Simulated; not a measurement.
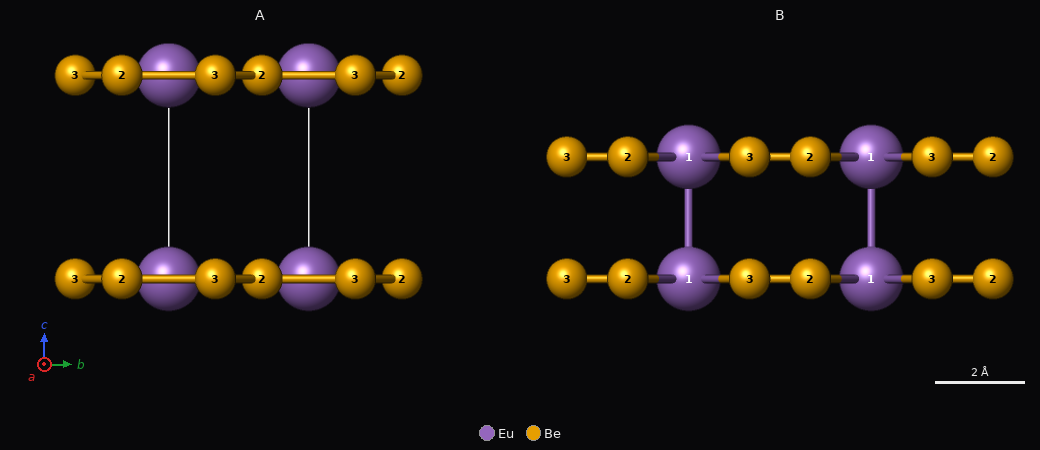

Two geometries of a crystal of EuBe2 (a generated structure, set up in P6/mmm) (coarse preliminary run), drawn at one scale. One is the start of a relaxation, the other its converged end. The picture is a ball-and-stick view of the cell of the calculation, seen along the a axis.

Theory: DFT PBE, scalar-relativistic, plane waves, PAW. (plane-wave cutoff 420 eV; k-point mesh 6 × 6 × 4; occupations gaussian; smearing width 0.1 eV; collinear spin; cell and atoms relaxed; force threshold 0.04 eV/Å; at most 70 steps)

Which one is relaxed?

Answer. Structure B is the relaxed one. Over 17 accepted moves (20 points after the start) the energy falls by 5.725 eV per cell of the calculation. All forces vanish by symmetry, so only the cell relaxes. The pressure goes from 43.38 to −0.14 GPa. The line search rejected the trial step at point 18 of the run. The SCF was repeated twice at an unchanged geometry on a basis and grid sized afresh for the cell, which shifted the energy by 0.152 eV per cell of the calculation at most. No atom moves by more than 0.005 Å relative to the cell. Cell: a = b 3.655 → 4.767 Å (+30.4 %), c 4.601 → 2.757 Å (−40.1 %). Volume +1.9 %. Among the contacts that change: Eu1–Eu1 4.601 → 2.757 Å, Eu1–Be2 2.110 → 2.752 Å, Be2–Be3 2.110 → 2.752 Å. The space group stays P6/mmm (No. 191).

Limits of the set-up: 4f states are treated without a Hubbard U.

Cost: the PBE cell relaxation behind this (3 atoms in its input) needed 75 s (wall time) on one thread of Arm Neoverse V2, with a peak memory of 0.33 GiB. The command was `dft run input.yaml --threads 1 --pin off --max-ram 2560MiB --backend cpu --events-out ev --progress --plain --runs-dir out`. The host was shared, so the time is rough. The program was a development build.
